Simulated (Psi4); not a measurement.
## Run report: C$_{2}$H$_{6}$Hg, geometry relaxation (part 4 of 4)

The same run, continued: C$_{2}$H$_{6}$Hg (dimethylmercury), SMILES [CH3][Hg][CH3]; PBEh-3c/def2-mSVP, RKS (Psi4 1.11). The run did not end well. The atoms were displaced at random from an optimised geometry.

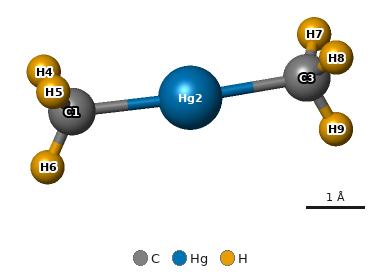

*The geometry at step 48 of the log (ball-and-stick view, seen at a tilt; atoms are numbered from 1 in the order of the input).*

## Trajectory as extended XYZ, continued
```
9
Properties=species:S:1:pos:R:3:forces:R:3 step=37 energy=-6342.99990
C    -1.0827    1.3742   -1.1415   -0.0668  -0.3343  -0.9507
Hg   -0.0143   -0.0244    0.0148   -0.2160   0.0263   0.1821
C     0.9731   -1.5384    1.0971    0.1955  -0.0786  -0.0687
H    -1.5389    0.8092   -1.9666   -0.0754  -0.0363   0.1425
H    -0.4221    2.0644   -1.6714   -0.0052   0.2458   0.3510
H    -1.9097    1.9163   -0.6833    0.2646   0.0677   0.2827
H     0.8238   -2.5102    0.6223   -0.0778  -0.0013   0.0164
H     2.0522   -1.3786    1.1283   -0.0065   0.0676   0.0612
H     0.6172   -1.6160    2.1255   -0.0123   0.0432  -0.0164
9
Properties=species:S:1:pos:R:3:forces:R:3 step=38 energy=-6343.00190
C    -1.0812    1.3743   -1.1428   -0.0705  -0.3325  -0.9334
Hg   -0.0146   -0.0245    0.0149   -0.2071   0.0225   0.1729
C     0.9744   -1.5381    1.0965    0.1859  -0.0726  -0.0621
H    -1.5380    0.8099   -1.9678   -0.0741  -0.0336   0.1416
H    -0.4200    2.0649   -1.6713   -0.0066   0.2428   0.3481
H    -1.9073    1.9162   -0.6827    0.2625   0.0688   0.2743
H     0.8253   -2.5102    0.6222   -0.0750  -0.0015   0.0142
H     2.0533   -1.3768    1.1273   -0.0059   0.0642   0.0608
H     0.6187   -1.6155    2.1250   -0.0094   0.0420  -0.0164
9
Properties=species:S:1:pos:R:3:forces:R:3 step=39 energy=-6343.00389
C    -1.0798    1.3745   -1.1440   -0.0738  -0.3307  -0.9157
Hg   -0.0148   -0.0245    0.0150   -0.1982   0.0187   0.1638
C     0.9757   -1.5378    1.0960    0.1764  -0.0666  -0.0557
H    -1.5372    0.8106   -1.9690   -0.0729  -0.0311   0.1404
H    -0.4178    2.0654   -1.6711   -0.0079   0.2398   0.3450
H    -1.9050    1.9162   -0.6819    0.2603   0.0700   0.2660
H     0.8267   -2.5101    0.6223   -0.0722  -0.0016   0.0120
H     2.0544   -1.3749    1.1264   -0.0053   0.0607   0.0603
H     0.6202   -1.6150    2.1246   -0.0065   0.0408  -0.0163
9
Properties=species:S:1:pos:R:3:forces:R:3 step=40 energy=-6343.00589
C    -1.0783    1.3746   -1.1452   -0.0769  -0.3288  -0.8974
Hg   -0.0150   -0.0246    0.0151   -0.1894   0.0150   0.1549
C     0.9771   -1.5375    1.0955    0.1670  -0.0608  -0.0494
H    -1.5363    0.8115   -1.9702   -0.0717  -0.0286   0.1389
H    -0.4157    2.0660   -1.6709   -0.0091   0.2367   0.3416
H    -1.9025    1.9161   -0.6811    0.2577   0.0713   0.2577
H     0.8283   -2.5100    0.6224   -0.0693  -0.0017   0.0098
H     2.0555   -1.3729    1.1255   -0.0047   0.0573   0.0598
H     0.6216   -1.6143    2.1242   -0.0037   0.0396  -0.0161
9
Properties=species:S:1:pos:R:3:forces:R:3 step=41 energy=-6343.00788
C    -1.0768    1.3748   -1.1464   -0.0796  -0.3268  -0.8787
Hg   -0.0152   -0.0246    0.0152   -0.1806   0.0114   0.1459
C     0.9784   -1.5371    1.0951    0.1575  -0.0549  -0.0434
H    -1.5355    0.8124   -1.9713   -0.0705  -0.0263   0.1372
H    -0.4135    2.0667   -1.6706   -0.0103   0.2336   0.3381
H    -1.9000    1.9161   -0.6803    0.2549   0.0726   0.2494
H     0.8298   -2.5099    0.6226   -0.0664  -0.0017   0.0077
H     2.0566   -1.3709    1.1246   -0.0041   0.0537   0.0593
H     0.6231   -1.6137    2.1238   -0.0010   0.0384  -0.0157
9
Properties=species:S:1:pos:R:3:forces:R:3 step=42 energy=-6343.00989
C    -1.0753    1.3751   -1.1476   -0.0821  -0.3246  -0.8593
Hg   -0.0154   -0.0247    0.0153   -0.1717   0.0079   0.1370
C     0.9798   -1.5366    1.0947    0.1481  -0.0492  -0.0375
H    -1.5348    0.8133   -1.9725   -0.0693  -0.0239   0.1352
H    -0.4113    2.0674   -1.6702   -0.0115   0.2302   0.3342
H    -1.8975    1.9162   -0.6793    0.2518   0.0739   0.2412
H     0.8314   -2.5098    0.6229   -0.0633  -0.0017   0.0057
H     2.0577   -1.3689    1.1239   -0.0036   0.0501   0.0586
H     0.6246   -1.6129    2.1235    0.0016   0.0373  -0.0153
9
Properties=species:S:1:pos:R:3:forces:R:3 step=44 energy=-6343.01390
C    -1.0723    1.3757   -1.1499   -0.0861  -0.3198  -0.8193
Hg   -0.0159   -0.0248    0.0155   -0.1540   0.0012   0.1194
C     0.9825   -1.5356    1.0941    0.1293  -0.0379  -0.0263
H    -1.5334    0.8156   -1.9747   -0.0669  -0.0194   0.1305
H    -0.4069    2.0690   -1.6690   -0.0137   0.2230   0.3256
H    -1.8922    1.9164   -0.6772    0.2446   0.0765   0.2250
H     0.8346   -2.5094    0.6237   -0.0570  -0.0015   0.0018
H     2.0599   -1.3646    1.1226   -0.0028   0.0429   0.0571
H     0.6276   -1.6112    2.1231    0.0066   0.0349  -0.0142
9
Properties=species:S:1:pos:R:3:forces:R:3 step=45 energy=-6343.01588
C    -1.0709    1.3760   -1.1509   -0.0877  -0.3171  -0.7986
Hg   -0.0161   -0.0249    0.0155   -0.1452  -0.0019   0.1110
C     0.9839   -1.5351    1.0939    0.1200  -0.0324  -0.0212
H    -1.5328    0.8168   -1.9757   -0.0658  -0.0172   0.1277
H    -0.4048    2.0699   -1.6683   -0.0147   0.2192   0.3209
H    -1.8896    1.9165   -0.6759    0.2406   0.0777   0.2171
H     0.8362   -2.5092    0.6242   -0.0537  -0.0015   0.0000
H     2.0610   -1.3623    1.1221   -0.0024   0.0394   0.0563
H     0.6291   -1.6102    2.1230    0.0089   0.0337  -0.0135
9
Properties=species:S:1:pos:R:3:forces:R:3 step=46 energy=-6343.01783
C    -1.0694    1.3763   -1.1520   -0.0888  -0.3140  -0.7782
Hg   -0.0163   -0.0250    0.0156   -0.1368  -0.0049   0.1029
C     0.9853   -1.5345    1.0938    0.1108  -0.0269  -0.0160
H    -1.5322    0.8182   -1.9768   -0.0645  -0.0148   0.1249
H    -0.4026    2.0709   -1.6674   -0.0160   0.2150   0.3159
H    -1.8870    1.9167   -0.6747    0.2366   0.0785   0.2095
H     0.8378   -2.5090    0.6248   -0.0504  -0.0014  -0.0018
H     2.0621   -1.3601    1.1216   -0.0022   0.0357   0.0554
H     0.6305   -1.6091    2.1230    0.0112   0.0326  -0.0128
9
Properties=species:S:1:pos:R:3:forces:R:3 step=47 energy=-6343.01729
C    -1.0678    1.3762   -1.1535   -0.0885  -0.3031  -0.7903
Hg   -0.0166   -0.0249    0.0160   -0.1387  -0.0146   0.0932
C     0.9875   -1.5352    1.0907    0.1075  -0.0143   0.0040
H    -1.5303    0.8175   -1.9787   -0.0519  -0.0069   0.1326
H    -0.3971    2.0689   -1.6680   -0.0379   0.2031   0.3200
H    -1.8861    1.9188   -0.6796    0.2468   0.0762   0.2112
H     0.8406   -2.5103    0.6231   -0.0456   0.0016  -0.0116
H     2.0640   -1.3572    1.1175   -0.0100   0.0238   0.0561
H     0.6334   -1.6103    2.1203    0.0182   0.0342  -0.0154
9
Properties=species:S:1:pos:R:3:forces:R:3 step=48 energy=-6343.01739
C    -1.0674    1.3760   -1.1540   -0.0761  -0.3046  -0.7922
Hg   -0.0167   -0.0249    0.0160   -0.1374  -0.0162   0.0903
C     0.9878   -1.5353    1.0902    0.1126  -0.0162   0.0015
H    -1.5300    0.8174   -1.9790   -0.0527  -0.0098   0.1290
H    -0.3963    2.0685   -1.6684   -0.0416   0.2008   0.3219
H    -1.8855    1.9184   -0.6802    0.2379   0.0843   0.2159
H     0.8410   -2.5105    0.6226   -0.0452   0.0047  -0.0112
H     2.0644   -1.3571    1.1168   -0.0153   0.0228   0.0563
H     0.6339   -1.6106    2.1198    0.0179   0.0341  -0.0118
9
Properties=species:S:1:pos:R:3:forces:R:3 step=50 energy=-6343.01923
C    -1.0653    1.3766   -1.1554   -0.0796  -0.3087  -0.7675
Hg   -0.0170   -0.0250    0.0161   -0.1222  -0.0146   0.0820
C     0.9898   -1.5344    1.0899    0.1035  -0.0179   0.0061
H    -1.5288    0.8188   -1.9801   -0.0529  -0.0105   0.1205
H    -0.3938    2.0696   -1.6682   -0.0377   0.1994   0.3159
H    -1.8822    1.9185   -0.6797    0.2297   0.0902   0.2119
H     0.8429   -2.5097    0.6224   -0.0418   0.0051  -0.0108
H     2.0662   -1.3554    1.1166   -0.0143   0.0237   0.0508
H     0.6366   -1.6100    2.1196    0.0154   0.0332  -0.0092
9
Properties=species:S:1:pos:R:3:forces:R:3 step=51 energy=-6343.02427
C    -1.0605    1.3778   -1.1588   -0.0900  -0.3112  -0.7043
Hg   -0.0177   -0.0253    0.0163   -0.0884  -0.0121   0.0591
C     0.9941   -1.5319    1.0899    0.0772  -0.0165   0.0109
H    -1.5265    0.8230   -1.9832   -0.0545  -0.0104   0.1077
H    -0.3887    2.0730   -1.6669   -0.0231   0.1953   0.2990
H    -1.8739    1.9188   -0.6764    0.2082   0.0977   0.1954
H     0.8474   -2.5074    0.6229   -0.0342   0.0043  -0.0088
H     2.0700   -1.3505    1.1160   -0.0108   0.0236   0.0446
H     0.6418   -1.6074    2.1197    0.0157   0.0293  -0.0037
9
Properties=species:S:1:pos:R:3:forces:R:3 step=52 energy=-6343.02413
C    -1.0612    1.3746   -1.1609    0.0593  -0.2803  -0.8133
Hg   -0.0179   -0.0251    0.0169   -0.0555   0.0005   0.0327
C     0.9985   -1.5320    1.0847    0.1338  -0.0252  -0.0431
H    -1.5232    0.8153   -1.9858   -0.0471   0.0266   0.1266
H    -0.3875    2.0739   -1.6679   -0.0753   0.0978   0.3257
H    -1.8709    1.9198   -0.6853    0.0915   0.1300   0.2576
H     0.8456   -2.5065    0.6152   -0.0221   0.0281   0.0150
H     2.0782   -1.3568    1.1126   -0.1213   0.0219   0.0461
H     0.6387   -1.6033    2.1108    0.0366   0.0005   0.0526
9
Properties=species:S:1:pos:R:3:forces:R:3 step=53 energy=-6343.02399
C    -1.0525    1.3759   -1.1668    0.0053  -0.2825  -0.8027
Hg   -0.0192   -0.0253    0.0178   -0.0145   0.0084  -0.0006
C     1.0069   -1.5305    1.0788    0.0950  -0.0243  -0.0255
H    -1.5145    0.8175   -1.9930   -0.0372   0.0302   0.1407
H    -0.3763    2.0730   -1.6729   -0.0614   0.0971   0.3283
H    -1.8627    1.9243   -0.6948    0.1004   0.1254   0.2481
H     0.8546   -2.5046    0.6085   -0.0156   0.0252   0.0096
H     2.0859   -1.3508    1.1029   -0.1195   0.0210   0.0464
H     0.6499   -1.6053    2.1057    0.0474  -0.0005   0.0556
9
Properties=species:S:1:pos:R:3:forces:R:3 step=54 energy=-6343.02387
C    -1.0503    1.3765   -1.1679   -0.0052  -0.2848  -0.8017
Hg   -0.0196   -0.0254    0.0180   -0.0036   0.0124  -0.0065
C     1.0091   -1.5298    1.0777    0.0859  -0.0258  -0.0225
H    -1.5122    0.8184   -1.9945   -0.0356   0.0308   0.1422
H    -0.3734    2.0731   -1.6738   -0.0582   0.0964   0.3292
H    -1.8606    1.9257   -0.6968    0.1005   0.1257   0.2478
H     0.8570   -2.5039    0.6073   -0.0137   0.0244   0.0087
H     2.0879   -1.3490    1.1009   -0.1198   0.0212   0.0462
H     0.6527   -1.6054    2.1048    0.0496  -0.0004   0.0565
9
Properties=species:S:1:pos:R:3:forces:R:3 step=55 energy=-6343.02385
C    -1.0500    1.3766   -1.1680   -0.0058  -0.2855  -0.8012
Hg   -0.0196   -0.0254    0.0180   -0.0017   0.0132  -0.0074
C     1.0094   -1.5297    1.0775    0.0853  -0.0263  -0.0220
H    -1.5119    0.8185   -1.9946   -0.0355   0.0309   0.1417
H    -0.3729    2.0732   -1.6739   -0.0582   0.0959   0.3294
H    -1.8603    1.9259   -0.6971    0.1001   0.1263   0.2480
H     0.8573   -2.5038    0.6072   -0.0134   0.0244   0.0086
H     2.0882   -1.3488    1.1007   -0.1205   0.0214   0.0457
H     0.6532   -1.6054    2.1046    0.0496  -0.0005   0.0570
9
Properties=species:S:1:pos:R:3:forces:R:3 step=57 energy=-6343.02383
C    -1.0496    1.3767   -1.1682   -0.0082  -0.2856  -0.8013
Hg   -0.0197   -0.0255    0.0181   -0.0003   0.0137  -0.0082
C     1.0097   -1.5296    1.0773    0.0832  -0.0264  -0.0217
H    -1.5116    0.8187   -1.9949   -0.0352   0.0310   0.1425
H    -0.3725    2.0732   -1.6740   -0.0573   0.0961   0.3295
H    -1.8599    1.9261   -0.6974    0.1005   0.1259   0.2477
H     0.8577   -2.5037    0.6070   -0.0131   0.0243   0.0085
H     2.0885   -1.3485    1.1003   -0.1199   0.0213   0.0460
H     0.6536   -1.6054    2.1045    0.0502  -0.0003   0.0568
9
Properties=species:S:1:pos:R:3:forces:R:3 step=58 energy=-6343.02379
C    -1.0490    1.3770   -1.1685   -0.0110  -0.2866  -0.8010
Hg   -0.0198   -0.0255    0.0181    0.0031   0.0151  -0.0097
C     1.0104   -1.5294    1.0770    0.0805  -0.0270  -0.0208
H    -1.5109    0.8190   -1.9952   -0.0348   0.0311   0.1427
H    -0.3716    2.0733   -1.6742   -0.0563   0.0959   0.3297
H    -1.8592    1.9266   -0.6980    0.1003   0.1262   0.2478
H     0.8585   -2.5035    0.6067   -0.0125   0.0241   0.0083
H     2.0891   -1.3479    1.0998   -0.1200   0.0214   0.0459
H     0.6545   -1.6054    2.1043    0.0508  -0.0003   0.0571
9
Properties=species:S:1:pos:R:3:forces:R:3 step=59 energy=-6343.02381
C    -1.0493    1.3768   -1.1684   -0.0103  -0.2860  -0.8014
Hg   -0.0197   -0.0255    0.0181    0.0012   0.0143  -0.0090
C     1.0101   -1.5295    1.0772    0.0811  -0.0266  -0.0213
H    -1.5112    0.8189   -1.9951   -0.0349   0.0310   0.1431
H    -0.3720    2.0732   -1.6741   -0.0564   0.0963   0.3295
H    -1.8595    1.9264   -0.6977    0.1006   0.1257   0.2477
H     0.8581   -2.5036    0.6068   -0.0128   0.0242   0.0084
H     2.0888   -1.3481    1.1000   -0.1193   0.0212   0.0462
H     0.6541   -1.6054    2.1044    0.0507  -0.0002   0.0567
```

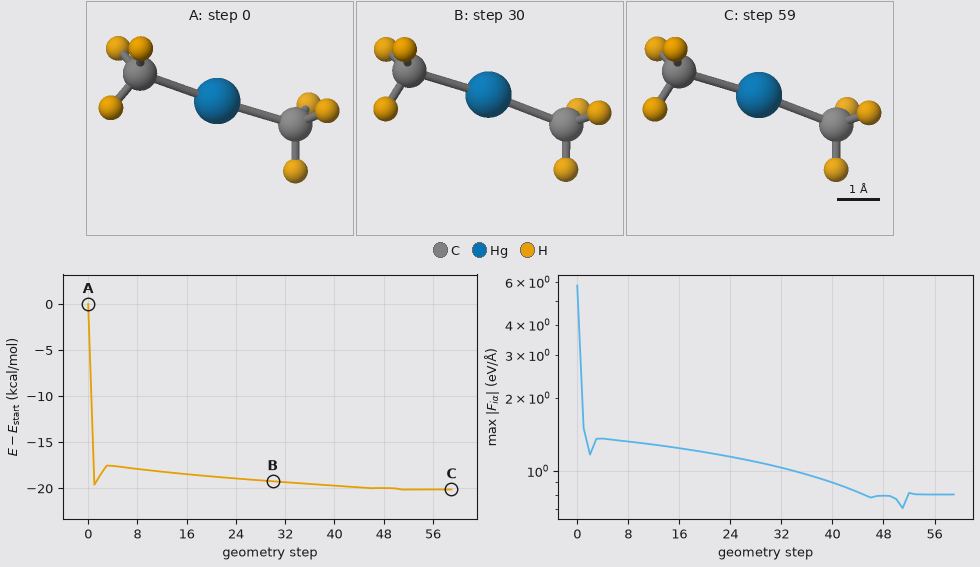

*Frames of the relaxation (ball-and-stick view, seen at a tilt) above the curves, on which the letters mark them (steps are counted from 0).*

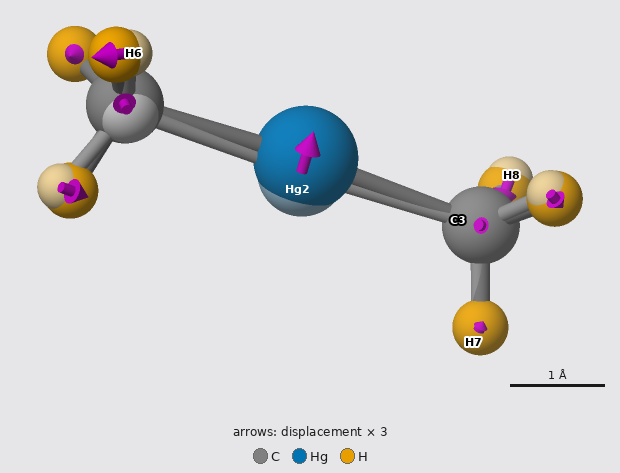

*Start (faint) and end (solid) with the displacements as pink arrows, magnified 3 times (ball-and-stick view, seen at a tilt). The two geometries are laid on each other by the best rigid fit.*

The relaxation stopped without meeting its thresholds, so the last structure isn't shown to be converged. Hg2 moves most after the best rigid fit: 0.16 Å. By element the largest moves are Hg 0.16 Å, H 0.15 Å, C 0.11 Å. Distances before and after: C1–H5 1.247 → 1.095 Å, C3–H8 1.223 → 1.094 Å, C1–H6 0.989 → 1.086 Å, Hg2–C3 2.049 → 2.108 Å. Among the angles that change: H4–C1–H6 113.4° → 105.6°, Hg2–C1–H5 105.3° → 112.4°, Hg2–C1–H4 111.5° → 106.9°. Over 59 geometry steps the energy falls by 20.1 kcal/mol. Largest force component: 5.8 eV/Å at the start, 0.8 eV/Å at the end. (Atoms are counted from 1 in the order of the input.)

The run was set up as follows.

## Input file (c2h6hg.dat)
```
memory 1600 mb

molecule molecule1 {
  C     -2.07580746     2.75250704    -1.94840212
  Hg    -0.03059656    -0.07928535     0.00265318
  C      1.85997617    -2.63135481     2.21674701
  H     -3.63379405     1.94271782    -3.04279543
  H     -0.66259656     3.44311123    -3.70402761
  H     -2.56526353     4.26611342    -0.96695585
  H      0.96359592    -4.55907955     1.91091562
  H      4.08318415    -2.81364346     1.61248818
  H      1.90193187    -2.12434318     4.21426122
  units au
  symmetry c1
}

set {
  reference rks
  geom_maxiter 60
}

opt('pbeh-3c')
```

Launch command:
```bash
psi4 c2h6hg.dat c2h6hg.out -n 1
```

## What the run reported

- outcome: not converged
- hardware: 1 thread of INTEL XEON PLATINUM @ 2.10GHz (Emerald Rapids), 24 GiB of memory available, shared host
- wall time: 4.8 min
- peak memory: 0.67 GiB

## Diagnosis

The run did not converge: “Could not converge geometry optimization in 60 iterations.” Its last values aren't those of a finished run.
